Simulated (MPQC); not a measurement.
# BPH4 (SMILES BP): levels of theory compared

Wanted: a comparison of 6 runs (HF/3-21G, HF/def2-SVP, PBE0/6-31G, B3LYP/6-31G*, PBE0/def2-SVP, MP2/6-311G**) of BPH4. 

Program for the calculation: MPQC 2.3.1.

1 further run of the same task is left out (set aside as unsound or not needed).

### Step 1. The structure to begin with

The species is BPH4 (6 atoms), meant as a singlet with charge 0. As SMILES, `BP`. The coordinates come from a GFN2-xTB relaxation.

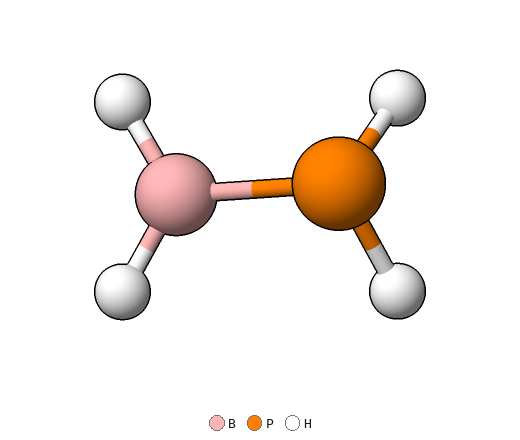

The structure, seen from a chosen angle (boron pink, phosphorus orange, hydrogen white).

### Step 2. Energy and forces at HF/3-21G (run 1)

mol.in reads:

```
molecule<Molecule>: (
   symmetry = c1
   unit = angstrom
   { atoms geometry } = {
      B  [ 0.002660      -0.867960       0.118880 ]
      P  [ 0.378740       0.928770       0.259630 ]
      H  [ -0.777460      -1.351190       0.842930 ]
      H  [ 0.659230      -1.540870      -0.575930 ]
      H  [ 0.599110       1.319050      -1.043720 ]
      H  [ -0.862270       1.512200       0.398210 ]
   }
)
basis<GaussianBasisSet>: (
   name = "3-21G"
   molecule = $:molecule
   basisdir = "."
   puream = yes
)
mpqc: (
   checkpoint = no
   savestate = no
   restart = no
   do_energy = yes
   do_gradient = yes
   optimize = no
   mole<CLHF>: (
      molecule = $:molecule
      basis = $:basis
      total_charge = 0
      memory = 1000000000
      print_evals = yes
      print_npa = yes
      maxiter = 120
      value_accuracy = 1e-08
      guess_wavefunction<CLHF>: (
         molecule = $:molecule
         total_charge = 0
         memory = 1000000000
         value_accuracy = 1e-3
         basis<GaussianBasisSet>: (
            name = "STO-3G"
            molecule = $:molecule
         )
      )
   )
)
```

The basis set 3-21G is read from a file made from the Basis Set Exchange's data (not shown).

Run with:

```console
mpqc -o mol.out mol.in
```

Log:

```text
MPQC: Massively Parallel Quantum Chemistry
[...]
      CLSCF::init: total charge = 0
[...]
      nbasis = 18
[...]
      iter     1 energy = -363.2045682057 delta = 4.72058e-01
[...]
  LUMO is    13   A =   0.073670
  total scf energy = -365.8163271984
[...]
Value of the MolecularEnergy: -365.8163271984
  Gradient of the MolecularEnergy:
      1   -0.0004731478
      2    0.0162865533
      3   -0.0025837862
      4   -0.0085537152
      5   -0.0123415417
      6   -0.0070149572
      7    0.0065848837
      8    0.0042531669
      9   -0.0041563470
     10   -0.0035485143
     11    0.0055500533
     12    0.0058321012
[...]
      symmetry = c1
[...]
```

It took 0.48 s on 1 thread of Arm Neoverse V2, shared host.

### Step 3. Energy and gradient at HF/def2-SVP (run 2)

mol.in reads:

```
molecule<Molecule>: (
    symmetry = c1
    unit = angstrom
    { atoms geometry } = {
        B  [ 0.002660 -0.867960 0.118880 ]
        P  [ 0.378740 0.928770 0.259630 ]
        H  [ -0.777460 -1.351190 0.842930 ]
        H  [ 0.659230 -1.540870 -0.575930 ]
        H  [ 0.599110 1.319050 -1.043720 ]
        H  [ -0.862270 1.512200 0.398210 ]
    }
)
basis<GaussianBasisSet>: (
    name = "def2-SVP"
    molecule = $:molecule
    basisdir = "."
    puream = yes
)
mpqc: (
    checkpoint = no
    savestate = no
    restart = no
    do_energy = yes
    do_gradient = yes
    optimize = no
    mole<CLHF>: (
        molecule = $:molecule
        basis = $:basis
        total_charge = 0
        memory = 1000000000
        print_evals = yes
        print_npa = yes
        maxiter = 120
        value_accuracy = 1e-08
        guess_wavefunction<CLHF>: (
            molecule = $:molecule
            total_charge = 0
            memory = 1000000000
            value_accuracy = 1e-3
            basis<GaussianBasisSet>: (
                name = "MINI (Huzinaga)"
                molecule = $:molecule
            )
        )
    )
)
```

The basis set def2-SVP is read from a file made from the Basis Set Exchange's data (not shown).

Run with:

```console
mpqc mol.in > mol.out
```

Log:

```text
MPQC: Massively Parallel Quantum Chemistry
[...]
      CLSCF::init: total charge = 0
[...]
      nbasis = 18
[...]
      iter     1 energy = -365.4597758543 delta = 4.55969e-01
[...]
  LUMO is    13   A =   0.069390
  total scf energy = -367.5952012445
[...]
Value of the MolecularEnergy: -367.5952012445
  Gradient of the MolecularEnergy:
      1    0.0003825567
      2    0.0070340263
      3   -0.0004754483
      4   -0.0096059079
      5   -0.0147415790
      6   -0.0077609568
      7    0.0107162816
      8    0.0070431068
      9   -0.0084922000
     10   -0.0074898306
     11    0.0094051964
     12    0.0094691569
[...]
      symmetry = c1
[...]
```

Wall time 2.7 s (1 thread of Arm Neoverse V2, shared host); peak memory 0.15 GiB.

Runs 3 to 5 aren't shown in full; the table further down has their settings and results.

### Step 4. Energy and gradient at MP2/6-311G(d,p) (run 6)

job.in reads:

```
molecule<Molecule>: (
    symmetry = c1
    unit = angstrom
    { atoms geometry } = {
        B  [ 0.002660      -0.867960       0.118880 ]
        P  [ 0.378740       0.928770       0.259630 ]
        H  [ -0.777460      -1.351190       0.842930 ]
        H  [ 0.659230      -1.540870      -0.575930 ]
        H  [ 0.599110       1.319050      -1.043720 ]
        H  [ -0.862270       1.512200       0.398210 ]
    }
)
basis<GaussianBasisSet>: (
    name = "6-311G**"
    molecule = $:molecule
    basisdir = "."
    puream = yes
)
mpqc: (
    checkpoint = no
    savestate = no
    restart = no
    do_energy = yes
    do_gradient = yes
    optimize = no
    mole<MBPT2>: (
        molecule = $:molecule
        basis = $:basis
        memory = 1000000000
        method = mp
        nfzc = 6
        reference<CLHF>: (
            molecule = $:molecule
            basis = $:basis
            total_charge = 0
            memory = 1000000000
            print_evals = yes
            maxiter = 120
            value_accuracy = 1e-08
            guess_wavefunction<ExtendedHuckelWfn>: (
                molecule = $:molecule
                total_charge = 0
                multiplicity = 1
                basis<GaussianBasisSet>: (
                    name = "STO-3G"
                    molecule = $:molecule
                )
            )
        )
    )
)
```

The basis set 6-311G** is read from a file made from the Basis Set Exchange's data (not shown).

Run with:

```console
mpqc -o job.out job.in
```

Log:

```text
MPQC: Massively Parallel Quantum Chemistry
[...]
  CLSCF::init: total charge = 0
[...]
  nbasis = 68
[...]
  iter     1 energy = -327.2697203277 delta = 6.77608e-02
[...]
  LUMO is    13   A =   0.067848
  total scf energy = -367.7334388480
[...]
  MP2 correlation energy [au]:         -0.218501433614
  MP2 energy [au]:                   -367.951940281590
[...]
Value of the MolecularEnergy: -367.9519402816
  Gradient of the MolecularEnergy:
      1    0.0004870749
      2    0.0009535268
      3    0.0004376509
      4   -0.0061964766
      5   -0.0058197863
      6   -0.0054987798
      7    0.0074108971
      8    0.0046884967
      9   -0.0067028644
     10   -0.0060197861
     11    0.0064231344
     12    0.0065411033
[...]
        symmetry = c1
[...]
```

Run time: 26 s. Hardware: 1 thread of Arm Neoverse V2, shared host; peak memory 0.5 GiB.

### Step 5. Overview of the runs

| run | level | starting guess | integration grid | energy (Eh) | HOMO energy (eV) | LUMO energy (eV) | HOMO–LUMO gap (eV) | wall time |
| --- | --- | --- | --- | --- | --- | --- | --- | --- |
| 1 | HF/3-21G | STO-3G | – | -365.816327 | -10.02 | 2.00 | 12.02 | 0.48 s |
| 2 | HF/def2-SVP | MINI (Huzinaga) | – | -367.595201 | -9.93 | 1.89 | 11.82 | 2.7 s |
| 3 | PBE0/6-31G | 3-21G | xfine | -368.339972 | -7.50 | -1.45 | 6.05 | 8.7 s |
| 4 | B3LYP/6-31G* (spherical functions) | STO-3G | xfine | -368.576411 | -7.23 | -1.61 | 5.61 | 14 s |
| 5 | PBE0/def2-SVP | huckel STO-3G | xfine | -368.271953 | -7.57 | -1.68 | 5.88 | 21 s |
| 6 | MP2/6-311G** | huckel STO-3G | – | -367.951940 | -9.96 | 1.85 | 11.81 | 26 s |

### Step 6. Outcome

| quantity | value |
| --- | --- |
| run 6: total energy | -367.95194 Eh |
| run 6: HOMO energy (Hartree–Fock orbitals) | -9.96 eV |
| run 6: LUMO energy (Hartree–Fock orbitals) | 1.85 eV |
| run 6: HOMO–LUMO gap (Hartree–Fock orbitals) | 11.81 eV |
| run 6: correlation energy (6 core orbitals frozen) | -218.5 mEh |
| run 6: largest force on an atom | 0.674 eV/Å |

What this shows: Over runs 1, 2, 3, 4, 5 the HOMO–LUMO gap runs from 5.61 eV (B3LYP/6-31G*) to 12.02 eV (HF/3-21G). The two ends differ in method and basis. Totals of different functionals can't be ranked against each other. All runs together took 73 s, the longest 26 s.
